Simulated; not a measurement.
## C3N, from a guessed structure to a relaxed one

Starting from a made-up structure for C3N, the aim is the relaxed cell, its shortest contacts and, where a second run follows, its electronic structure.

Program: an electronic-structure code. Level of theory: DFT, PBE, plane-wave PAW, files of the set soft_1, scalar-relativistic, no spin, cell and ions relaxed at zero pressure; PAW set soft_1, in the first sound run; inputs show where later runs differ. Results are calculated unless marked as measured.

## 1. Starting point

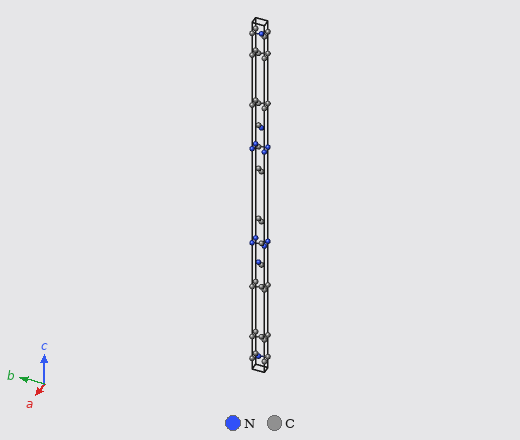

The starting structure, seen from a free direction (nitrogen blue, carbon grey). This picture shows the conventional cell, with its axes. Bonds to atoms that aren't drawn are left out. Some periodic images of atoms are drawn too.

Coordinates:

```cif
data_structure
_symmetry_space_group_name_H-M 'P 1'
_symmetry_Int_Tables_number 1
_cell_length_a 17.6824
_cell_length_b 17.6824
_cell_length_c 17.6824
_cell_angle_alpha 7.835
_cell_angle_beta 7.835
_cell_angle_gamma 7.835
_cell_volume 89.11
loop_
_atom_site_label
_atom_site_type_symbol
_atom_site_fract_x
_atom_site_fract_y
_atom_site_fract_z
_atom_site_occupancy
N1 N 0.63577 0.63577 0.63577 1
N2 N 0.36423 0.36423 0.36423 1
C3 C 0.96880 0.96880 0.96880 1
C4 C 0.03120 0.03120 0.03120 1
C5 C 0.90610 0.90610 0.90610 1
C6 C 0.09390 0.09390 0.09390 1
C7 C 0.76180 0.76180 0.76180 1
C8 C 0.23820 0.23820 0.23820 1
```

## 2. Relaxing cell and atoms

The guess takes its coordinates from another compound and its volume from a rule, so the cell and any free coordinates are relaxed together.

Contents of input.yaml:

```yaml
crystal:
  lattice:
    - [1.208, 0.697439125, 17.627333333]
    - [-1.208, 0.697439125, 17.627333333]
    - [0.0, -1.39487825, 17.627333333]
  atoms:
    - { symbol: "N", position: [0.63576666, 0.63576666, 0.63576666] }
    - { symbol: "N", position: [0.36423334, 0.36423334, 0.36423334] }
    - { symbol: C, position: [0.968799993, 0.968799993, 0.968799993] }
    - { symbol: C, position: [0.031200007, 0.031200007, 0.031200007] }
    - { symbol: C, position: [0.906099993, 0.906099993, 0.906099993] }
    - { symbol: C, position: [0.093900007, 0.093900007, 0.093900007] }
    - { symbol: C, position: [0.761799993, 0.761799993, 0.761799993] }
    - { symbol: C, position: [0.238200007, 0.238200007, 0.238200007] }
kpoints:
  mp_grid: { grid: [13, 13, 13] }
scf:
  occupations: { method: fermi_dirac, width: 0.05 }
hamiltonian:
  xc: pbe
  pseudopotentials: { kind: paw, paw: { folder: soft_1 } }
relax:
  f_tol: 0.015
  max_steps: 70
  cell: {}
output:
  forces: true
  stress: true
```

Started as:

```sh
$ dft run input.yaml --threads 4 --pin off --max-ram 10240MiB --backend cpu --events-out ev --progress --plain --runs-dir out
```

Numbers of over 12 decimals in the logs are rounded to 6 here.

The program printed:

```text
basis.fft_grid_basis auto: the FFT boxes are laid along the combinations [[1, 0, -1], [0, 1, -1], [0, 0, 1]] of the cell's own vectors, 2.416, 2.416 and 17.682 Å long. The dense box has 18×18×120 points. Along the cell's own vectors, as sized, it would have 120×120×120, 44.44 times as many. Of the 12 symmetry operations that the crystal satisfies within crystal.symmetry.tolerance (time reversal apart; of a slab, thos [...]
Engine: dft, aarch64-unknown-linux-gnu
Pseudopotentials: kind: paw
Pseudopotential: N, paw, valence charge 5, recommended cutoff 420 eV (normal), soft_1/N.paw
Pseudopotential: C, paw, valence charge 4, recommended cutoff 420 eV (normal), soft_1/C.paw
Functional definition: PBE
  parameter kappa = 0.804
  parameter beta = 0.066725
  exchange = pbe_x(kappa = kappa, mu = beta*pi^2/3)
  correlation = pbe_c(beta = beta)
Crystal: 8 atoms, lattice volume = 89.107 Å³
Basis set: ecut = 420 eV, 1673 PW (Γ), FFT grids on a1−a3, a2−a3, a3, exchange–correlation on 36×36×240 points (8 copies of the dense FFT grid, shifted against one another)
Bands: 25, of which v1, the nominal top of the filled ones, is band 17 counted from 1 (16 counted from 0)
Symmetry: 12 space group operations
Space group: R-3m (ITA 166), of the structure as read, at distance tolerance 4.5e-5 Å
k-points: 231 of 2197
Non-local potential: N, projectors of the file, l = 0: 2, l = 1: 2, l = 2: 1
Non-local potential: C, projectors of the file, l = 0: 2, l = 1: 2, l = 2: 1
PAW form: soft (Blöchl's): semilocal exchange-correlation on the pseudo side does not see the compensation charge
PAW one-centre angular grid: N, 110 points (default); XC on 64 Gauss nodes
PAW one-centre angular grid: C, 110 points (default); XC on 64 Gauss nodes
Initial density: superposition of atomic densities (chi_scale 0.1, normalization cell), built separately for each of the 4 bonded fragments (scf.initial_density.interfragment_charge_transfer: auto; true builds it for the cell as a whole; a typed value also counts as a typed key of the start: scf.initial_density.chi_scale says what that changes, if anything)
Initial wavefunctions: pseudopotential atomic-orbital guess
Functional: x = pbe(κ = 0.804, μ = 0.219515), c = pbe(β = 0.066725)
SCF iter   1: F=—  HF=-2275.107424 eV  |F-HF|=—  |Δ(HF+E_count)|=         —  Δρ=1.13e-1  dr2=3.66e1  ethr=3.10e-3  ⟨swp⟩=6.7  Hψ=30437  notcnv=0  defer=15
preconditioner: auto → LDOS  [insulator: Δε(μ)=0.145 eV  Ē_g=17.401 eV  σ=0.050 eV  W_gap=0.58  n_scr=12 (ndim 8)  ℏωp=22.9 eV  f_vac=0.231  D(μ)=1.81/eV (n_scr^D=10)  ε∞_Penn≈2.7  β→1.0]
SCF iter   2: F=—  HF=-2270.225274 eV  |F-HF|=—  |Δ(HF+E_count)|=    4.88e0  Δρ=3.02e-2  dr2=5.77e-1  ethr=3.10e-3  ⟨swp⟩=4.1  Hψ=16039  notcnv=0  defer=469
SCF iter   3: F=—  HF=-2270.296661 eV  |F-HF|=—  |Δ(HF+E_count)|=   7.14e-2  Δρ=8.99e-3  dr2=6.01e-2  ethr=1.70e-3  ⟨swp⟩=3.3  Hψ=12619  notcnv=0  defer=551
SCF iter   4: F=—  HF=-2270.277845 eV  |F-HF|=—  |Δ(HF+E_count)|=   1.88e-2  Δρ=2.49e-3  dr2=6.01e-3  ethr=1.77e-4  ⟨swp⟩=2.8  Hψ=11898  notcnv=0  defer=559
SCF iter   5: F=—  HF=-2270.277112 eV  |F-HF|=—  |Δ(HF+E_count)|=   7.33e-4  Δρ=4.34e-4  dr2=3.90e-4  ethr=1.77e-5  ⟨swp⟩=2.1  Hψ=9300  notcnv=0  defer=554
SCF iter   6: F=—  HF=-2270.277175 eV  |F-HF|=—  |Δ(HF+E_count)|=   6.33e-5  Δρ=1.22e-4  dr2=1.88e-5  ethr=1.15e-6  ⟨swp⟩=2.0  Hψ=7348  notcnv=0  defer=552
SCF iter   7: F=—  HF=-2270.277163 eV  |F-HF|=—  |Δ(HF+E_count)|=   1.18e-5  Δρ=3.00e-5  dr2=8.09e-7  ethr=5.53e-8  ⟨swp⟩=2.1  Hψ=7810  notcnv=0  defer=552
SCF iter   8: F=-2270.277163 eV  HF=-2270.277163 eV  |F-HF|=6.31e-9  |Δ(HF+E_count)|=   8.32e-8  Δρ=2.66e-6  dr2=7.86e-9  ethr=2.94e-10  ⟨swp⟩=5.0  Hψ=20394  notcnv=0
SCF 1 converged in 8 iterations: F = -2270.277163 eV  dr2 = 7.86e-9
  greatest PAW one-centre occupation: 0.777 electrons in one spin orbital (limit 2), on the N atom at site 1 (counted from 0), in its partial waves of l = 0
relax step   1: F+E_penalty+E_count = -2270.27716324 eV  Δ(F+E_penalty+E_count) = +0.000e0 eV  max|allowed force component| = 1.098e0 eV/Å  Δτ_max = 0.0000 Å  P = +4.500 GPa  Ω = 89.107 Å³  (8 SCF iters, dr2 threshold 1.00e-7 eV, accepted)
Crystal: 8 atoms, lattice volume = 93.103 Å³
Basis set: ecut = 420 eV, 1759 PW (Γ), FFT grids on a1−a3, a2−a3, a3, exchange–correlation on 36×36×240 points (8 copies of the dense FFT grid, shifted against one another)
Initial density: handed on by an earlier stage of this run
Initial wavefunctions: those handed on with the density
SCF iter   1: F=—  HF=-2270.879116 eV  |F-HF|=—  |Δ(HF+E_count)|=         —  Δρ=3.89e-2  dr2=1.55e0  ethr=3.10e-3  ⟨swp⟩=8.1  Hψ=30327  notcnv=0  defer=106
preconditioner: auto → LDOS  [insulator: Δε(μ)=0.497 eV  Ē_g=16.239 eV  σ=0.050 eV  W_gap=0.94  n_scr=12 (ndim 8)  ℏωp=22.4 eV  f_vac=0.285  D(μ)=0.23/eV (n_scr^D=2)  ε∞_Penn≈2.9  β→1.0]
SCF iter   2: F=—  HF=-2271.277494 eV  |F-HF|=—  |Δ(HF+E_count)|=   3.98e-1  Δρ=2.93e-2  dr2=3.19e0  ethr=3.10e-3  ⟨swp⟩=3.7  Hψ=14649  notcnv=0  defer=491
SCF iter   3: F=—  HF=-2270.405077 eV  |F-HF|=—  |Δ(HF+E_count)|=   8.72e-1  Δρ=5.35e-3  dr2=1.81e-1  ethr=3.10e-3  ⟨swp⟩=3.1  Hψ=14201  notcnv=0  defer=482
SCF iter   4: F=—  HF=-2270.391327 eV  |F-HF|=—  |Δ(HF+E_count)|=   1.37e-2  Δρ=2.82e-3  dr2=1.42e-2  ethr=5.31e-4  ⟨swp⟩=2.2  Hψ=8155  notcnv=0  defer=483
SCF iter   5: F=—  HF=-2270.390708 eV  |F-HF|=—  |Δ(HF+E_count)|=   6.19e-4  Δρ=8.72e-4  dr2=1.05e-3  ethr=4.16e-5  ⟨swp⟩=2.0  Hψ=7517  notcnv=0  defer=492
SCF iter   6: F=—  HF=-2270.390479 eV  |F-HF|=—  |Δ(HF+E_count)|=   2.29e-4  Δρ=2.70e-4  dr2=3.90e-4  ethr=3.09e-6  ⟨swp⟩=2.1  Hψ=7164  notcnv=0  defer=491
SCF iter   7: F=—  HF=-2270.390466 eV  |F-HF|=—  |Δ(HF+E_count)|=   1.33e-5  Δρ=5.08e-5  dr2=8.25e-6  ethr=1.15e-6  ⟨swp⟩=1.4  Hψ=5668  notcnv=0  defer=491
SCF iter   8: F=—  HF=-2270.390466 eV  |F-HF|=—  |Δ(HF+E_count)|=   1.97e-7  Δρ=1.82e-5  dr2=1.41e-6  ethr=2.43e-8  ⟨swp⟩=2.1  Hψ=7543  notcnv=0  defer=491
SCF iter   9: F=-2270.390465 eV  HF=-2270.390465 eV  |F-HF|=1.90e-8  |Δ(HF+E_count)|=   8.80e-8  Δρ=4.51e-6  dr2=2.38e-8  ethr=2.35e-9  ⟨swp⟩=4.5  Hψ=17590  notcnv=0
SCF 2 converged in 9 iterations: F = -2270.390465 eV  dr2 = 2.38e-8
  greatest PAW one-centre occupation: 0.775 electrons in one spin orbital (limit 2), on the N atom at site 1 (counted from 0), in its partial waves of l = 0
[...]
relax step  13: F+E_penalty+E_count = -2270.43084726 eV  Δ(F+E_penalty+E_count) = -7.218e-4 eV  max|allowed force component| = 1.069e-1 eV/Å  Δτ_max = 0.1017 Å  P = -0.471 GPa  Ω = 87.612 Å³  energy of the carried Pulay correction = +2.951e-3 eV  (7 SCF iters, dr2 threshold 1.16e-7 eV, rejected (line search))
relax step  14: F+E_penalty+E_count = -2270.42977152 eV  Δ(F+E_penalty+E_count) = +3.540e-4 eV  max|allowed force component| = 1.439e-1 eV/Å  Δτ_max = 0.0501 Å  P = -0.423 GPa  Ω = 87.872 Å³  energy of the carried Pulay correction = +2.434e-3 eV  (9 SCF iters, rejected (line search))
relax step  15: F+E_penalty+E_count = -2270.43096474 eV  Δ(F+E_penalty+E_count) = -8.393e-4 eV  max|allowed force component| = 3.189e-3 eV/Å  Δτ_max = 0.0243 Å  P = +0.012 GPa  Ω = 87.992 Å³  energy of the carried Pulay correction = +2.196e-3 eV  (9 SCF iters, accepted)
relax step  16: F+E_penalty+E_count = -2270.43153444 eV  Δ(F+E_penalty+E_count) = -5.697e-4 eV  max|allowed force component| = 2.136e-3 eV/Å  Δτ_max = 0.0411 Å  P = -0.052 GPa  Ω = 87.761 Å³  energy of the carried Pulay correction = +2.655e-3 eV  (8 SCF iters, accepted)
relax step  17: F+E_penalty+E_count = -2270.43168600 eV  Δ(F+E_penalty+E_count) = -1.516e-4 eV  max|allowed force component| = 1.369e-3 eV/Å  Δτ_max = 0.0324 Å  P = -0.027 GPa  Ω = 87.703 Å³  energy of the carried Pulay correction = +2.771e-3 eV  (6 SCF iters, dr2 threshold 1.67e-8 eV, accepted)
relax step  18: F+E_penalty+E_count = -2270.42855375 eV  Δ(F+E_penalty+E_count) = +3.132e-3 eV  max|allowed force component| = 1.410e-3 eV/Å  Δτ_max = 0.0000 Å  P = -0.089 GPa  Ω = 87.703 Å³  stress off target by 9.94e-2 GPa  SCF on the basis re-selected at this cell (its energy is not comparable with the rows above)  (5 SCF iters)
relax step  19: F+E_penalty+E_count = -2270.42959752 eV  Δ(F+E_penalty+E_count) = -1.044e-3 eV  max|allowed force component| = 1.721e-3 eV/Å  Δτ_max = 0.0242 Å  P = -0.095 GPa  Ω = 87.335 Å³  energy of the carried Pulay correction = +9.366e-4 eV  (7 SCF iters, dr2 threshold 2.47e-8 eV, accepted)
relax step  20: F+E_penalty+E_count = -2270.43030758 eV  Δ(F+E_penalty+E_count) = -7.101e-4 eV  max|allowed force component| = 3.195e-3 eV/Å  Δτ_max = 0.0060 Å  P = -0.058 GPa  Ω = 87.067 Å³  energy of the carried Pulay correction = +1.601e-3 eV  (6 SCF iters, dr2 threshold 3.89e-8 eV, accepted)
relax step  21: F+E_penalty+E_count = -2270.43063742 eV  Δ(F+E_penalty+E_count) = -3.298e-4 eV  max|allowed force component| = 2.878e-3 eV/Å  Δτ_max = 0.0058 Å  P = -0.004 GPa  Ω = 86.936 Å³  energy of the carried Pulay correction = +1.915e-3 eV  (6 SCF iters, dr2 threshold 1.57e-8 eV, accepted)
relax step  22: F+E_penalty+E_count = -2270.42884045 eV  Δ(F+E_penalty+E_count) = +1.797e-3 eV  max|allowed force component| = 2.978e-3 eV/Å  Δτ_max = 0.0000 Å  P = -0.022 GPa  Ω = 86.936 Å³  stress off target by 5.54e-2 GPa  SCF on the basis re-selected at this cell (its energy is not comparable with the rows above)  (5 SCF iters)
relax step  23: F+E_penalty+E_count = -2270.43050451 eV  Δ(F+E_penalty+E_count) = -1.664e-3 eV  max|allowed force component| = 2.252e-3 eV/Å  Δτ_max = 0.0068 Å  P = +0.035 GPa  Ω = 86.316 Å³  energy of the carried Pulay correction = +1.552e-3 eV  (7 SCF iters, dr2 threshold 7.68e-9 eV, accepted)
relax step  24: F+E_penalty+E_count = -2270.43060796 eV  Δ(F+E_penalty+E_count) = -1.034e-4 eV  max|allowed force component| = 2.023e-3 eV/Å  Δτ_max = 0.0024 Å  P = +0.012 GPa  Ω = 86.277 Å³  energy of the carried Pulay correction = +1.650e-3 eV  (6 SCF iters, dr2 threshold 7.26e-9 eV, accepted)
iter 1 solved again at ethr=8.36e-8 eV; its pass at ethr=3.10e-3 eV (dr2=2.84e-5 eV) is discarded
SCF iter   1: F=—  HF=-2270.429124 eV  |F-HF|=—  |Δ(HF+E_count)|=         —  Δρ=4.48e-5  dr2=2.20e-7  ethr=8.36e-8  ⟨swp⟩=3.2  Hψ=46008  notcnv=0
preconditioner: auto → LDOS  [insulator: Δε(μ)=0.116 eV  Ē_g=16.197 eV  σ=0.050 eV  W_gap=0.51  n_scr=12 (ndim 8)  ℏωp=23.3 eV  f_vac=0.243  D(μ)=0.77/eV (n_scr^D=6)  ε∞_Penn≈3.1  β→1.0]
SCF iter   2: F=—  HF=-2270.429042 eV  |F-HF|=—  |Δ(HF+E_count)|=   8.18e-5  Δρ=8.40e-6  dr2=4.67e-8  ethr=6.46e-10  ⟨swp⟩=3.0  Hψ=10473  notcnv=0
SCF iter   3: F=—  HF=-2270.429042 eV  |F-HF|=—  |Δ(HF+E_count)|=   1.44e-8  Δρ=3.88e-6  dr2=1.16e-8  ethr=1.37e-10  ⟨swp⟩=2.0  Hψ=9452  notcnv=0
SCF iter   4: F=—  HF=-2270.429042 eV  |F-HF|=—  |Δ(HF+E_count)|=   1.36e-9  Δρ=7.42e-7  dr2=3.66e-10  ethr=3.41e-11  ⟨swp⟩=2.0  Hψ=8373  notcnv=0
SCF iter   5: F=-2270.429042 eV  HF=-2270.429042 eV  |F-HF|=2.00e-11  |Δ(HF+E_count)|=  1.05e-11  Δρ=1.26e-7  dr2=3.50e-11  ethr=1.00e-12  ⟨swp⟩=5.0  Hψ=20552  notcnv=0
SCF 25 converged in 5 iterations: F = -2270.429042 eV  dr2 = 3.50e-11
relax step  25: F+E_penalty+E_count = -2270.42904203 eV  Δ(F+E_penalty+E_count) = +1.566e-3 eV  max|allowed force component| = 2.126e-3 eV/Å  Δτ_max = 0.0000 Å  P = +0.003 GPa  Ω = 86.277 Å³  stress off target by 4.01e-2 GPa  SCF on the basis re-selected at this cell (its energy is not comparable with the rows above)  (5 SCF iters)
basis re-selected at this cell: Δ(F+E_penalty+E_count) = +1.566e-3 eV, ΔP = -0.009 GPa vs the last step (what re-selecting the basis moved, of the pressure what is left beyond the Pulay correction that the steps carried, after the strain that the cell walked since its last selection, with what the two solves' SCF thresholds leave and, on support functions, any second-order correction that the steps lacked; it is no m [...]
SCF converged after 5 iterations
Free energy (F): -2270.429042 eV
Harris-Foulkes:  -2270.429042 eV  (|F-HF|=2.00e-11)
Internal energy: -2270.422611 eV  (E = F + TS)
E sigma→0 (E₀):  -2270.425827 eV
Entropy (-TS):   -0.006431 eV (-0.804 meV/atom)
Fermi energy:    6.426868 eV
--- Per-component energies (eV) ---
  E_band       = -172.108640
  E_kinetic    = 797.416641
  E_local      = -2269.228180  (includes V_loc(G=0)·N_el)
  E_nonlocal   = 207.606176
  E_hartree    = 837.687950
  E_xc         = -398.139896
  E_vxc        = -494.425081  (∫ρ·V_xc dr)
  E_paw        = -857.870654  (= ΣΔE_a)
  E_vpaw       = -88.856164  (= ΣTr[D̂ρ^β])
  E_aug_tail   = 0.001976  (compensation charges beyond the density's cutoff)
  E_ewald      = -587.896624
  E_smearing   = -0.006431  (= −TS)
  E_closure    = 0.000000  (closes the sum)
  Σ components = -2270.429042   (vs F -2270.429042, Δ=0.00e0)
--- Forces (eV/Å), atoms counted from 1 ---
  atom   1  N     -0.00000000     0.00000000    -0.00207079
  atom   2  N     -0.00000000    -0.00000000     0.00207079
  atom   3  C      0.00000000    -0.00000000     0.00212582
  atom   4  C      0.00000000     0.00000000    -0.00212582
  atom   5  C     -0.00000000     0.00000000    -0.00149911
  atom   6  C      0.00000000    -0.00000000     0.00149911
  atom   7  C      0.00000000     0.00000000    -0.00106122
  atom   8  C      0.00000000    -0.00000000     0.00106122
  max |Σ_I F_I| component: 1.85e-17 eV/Å
--- Stress (GPa, compression-positive) ---
        0.024852      -0.000000       0.000000
       -0.000000       0.024852       0.000000
        0.000000       0.000000      -0.040086
  P = ⅓ Tr σ = 0.0032 GPa (0.032 kbar)
--- Relaxed structure (22 steps of the walk, 20 accepted, 3 SCFs on fresh bases) ---
  F+E_penalty+E_count = -2270.42904203 eV   max|allowed force component| = 2.126e-3 eV/Å   (the final SCF, on the basis selected at the relaxed cell)
  cell:  # Å, volume = 86.2774 Å³
    - [1.215441, 0.701735, 16.859253]
    - [-1.215441, 0.701735, 16.859253]
    - [0, -1.403471, 16.859253]
  atoms:
    - { symbol: N, position: [0.625110, 0.625110, 0.625110] }
    - { symbol: N, position: [0.374890, 0.374890, 0.374890] }
    - { symbol: C, position: [0.960013, 0.960013, 0.960013] }
    - { symbol: C, position: [0.039987, 0.039987, 0.039987] }
    - { symbol: C, position: [0.879126, 0.879126, 0.879126] }
    - { symbol: C, position: [0.120874, 0.120874, 0.120874] }
    - { symbol: C, position: [0.787542, 0.787542, 0.787542] }
    - { symbol: C, position: [0.212458, 0.212458, 0.212458] }
```

It took 3.1 min on 4 threads of Arm Neoverse V1, shared host; peak memory 0.68 GiB.

Step by step (22 of 25):

| step | energy less that of the first step (eV) | largest force component (eV/Å) | pressure (GPa) | volume (Å³) |
| --- | --- | --- | --- | --- |
| 1 | 0.0000 | 1.0983 | 4.50 | 89.11 |
| 2 | -0.1133 | 0.0382 | 0.89 | 93.10 |
| 3 | -0.1214 | 0.0270 | 0.06 | 93.65 |
| 4 | -0.1294 | 0.0310 | -0.34 | 93.22 |
| 6 | -0.1442 | 0.0222 | -0.05 | 90.26 |
| 7 | -0.1487 | 0.0227 | 0.02 | 88.84 |
| 8 | -0.1520 | 0.0235 | 0.03 | 87.62 |
| 9 | -0.1537 | 0.0241 | 0.01 | 86.92 |
| 10 | -0.1534 | 0.0242 | 0.01 | 87.14 |
| 11 | -0.1504 | 0.0130 | -0.05 | 89.28 |
| 12 | -0.1530 | 0.0064 | 0.13 | 88.33 |
| 14 | -0.1526 | 0.1439 | -0.42 | 87.87 |
| 15 | -0.1538 | 0.0032 | 0.01 | 87.99 |
| 16 | -0.1544 | 0.0021 | -0.05 | 87.76 |
| 17 | -0.1545 | 0.0014 | -0.03 | 87.70 |
| 18* | -0.1514 | 0.0014 | -0.09 | 87.70 |
| 19 | -0.1524 | 0.0017 | -0.10 | 87.34 |
| 20 | -0.1531 | 0.0032 | -0.06 | 87.07 |
| 22* | -0.1517 | 0.0030 | -0.02 | 86.94 |
| 23 | -0.1533 | 0.0023 | 0.03 | 86.32 |
| 24 | -0.1534 | 0.0020 | 0.01 | 86.28 |
| 25* | -0.1519 | 0.0021 | 0.00 | 86.28 |

Relaxation steps marked * repeat the geometry before them on a plane-wave basis chosen anew for their cell, so energy and pressure can jump there. Other such steps can lie between the rows shown. Relaxation steps 13, 14 were tried and not accepted.

Forces are held to the 12 operations that the run works with; a distortion that breaks them can't arise in this run.

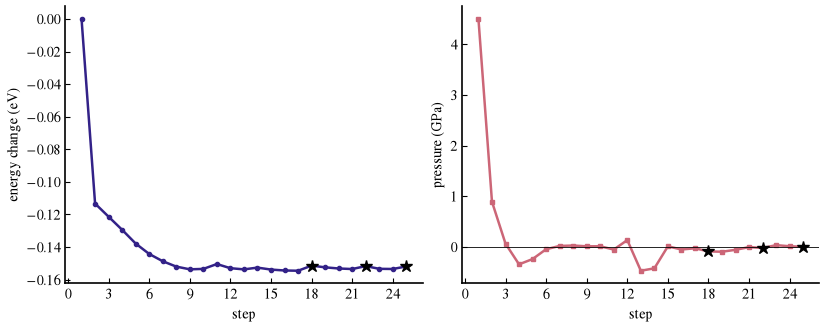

Energy and pressure along the relaxation. Stars mark steps on a basis chosen anew.

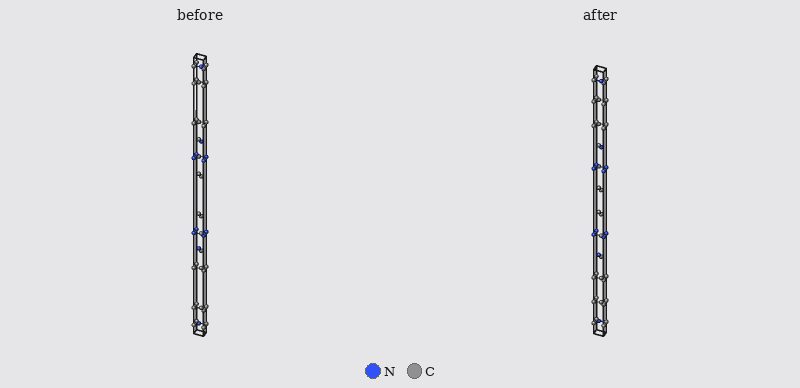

The structure before and after the relaxation, drawn at the same scale. Bonds to atoms that aren't drawn are left out.

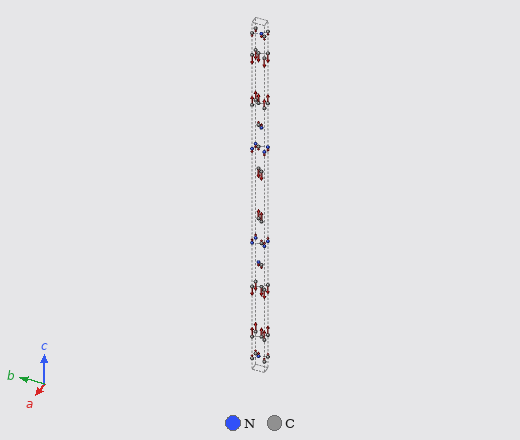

Displacements in the relaxation, scaled, measured against the changing cell; the longest in the cell stands for 1.36 Å. Bonds to atoms that aren't drawn are left out. Some periodic images of atoms are drawn too.

| conventional cell, symmetrised | before | after | change |
| --- | --- | --- | --- |
| a (Å) | 2.416 | 2.431 | +0.6 % |
| b (Å) | 2.416 | 2.431 | +0.6 % |
| c (Å) | 52.882 | 50.578 | -4.4 % |
| volume (Å³/atom) | 11.14 | 10.78 | -3.2 % |

The atoms that moved most (Å, as changes of fractional coordinates times the final cell):

| atom | dx | dy | dz | length |
| --- | --- | --- | --- | --- |
| C6 | 0.000 | 0.000 | 1.364 | 1.364 |
| C5 | 0.000 | 0.000 | -1.364 | 1.364 |
| C7 | 0.000 | 0.000 | 1.302 | 1.302 |
| C8 | 0.000 | 0.000 | -1.302 | 1.302 |
| N1 | 0.000 | 0.000 | -0.539 | 0.539 |
| N2 | 0.000 | 0.000 | 0.539 | 0.539 |
| C4 | 0.000 | 0.000 | 0.444 | 0.444 |
| C3 | 0.000 | 0.000 | -0.444 | 0.444 |

This step gave:

| Property | Result |
| --- | --- |
| free energy | -2270.4290 eV |
| energy at zero smearing | -2270.4258 eV |
| smearing term TS | 0.006431 eV |
| Fermi energy | 6.427 eV |
| electrons | 34 |
| symmetry operations | 12 |
| pressure | 0.003206 GPa |

The shortest distance of each pair, which need not be the same contact before and after:

| pair | guess (Å) | relaxed (Å) |
| --- | --- | --- |
| C–C | 1.396 | 1.403 |
| C–N | 1.395 | 1.406 |
| N–N | 2.416 | 2.431 |

The relaxation ends with a largest force component of 0.0021 eV/Å and a pressure of 0.00 GPa.

[end of part 1 of 2]

[Logs are printed without paths, hosts, clocks, repeated set-up lines and the standing remarks that a program may print on its own settings, such as how far it seeks lower states.]

[Hosts, paths, dates, database ids (printed as entryN), source tags and the programs' standing remarks are cut or masked in the printed files.]
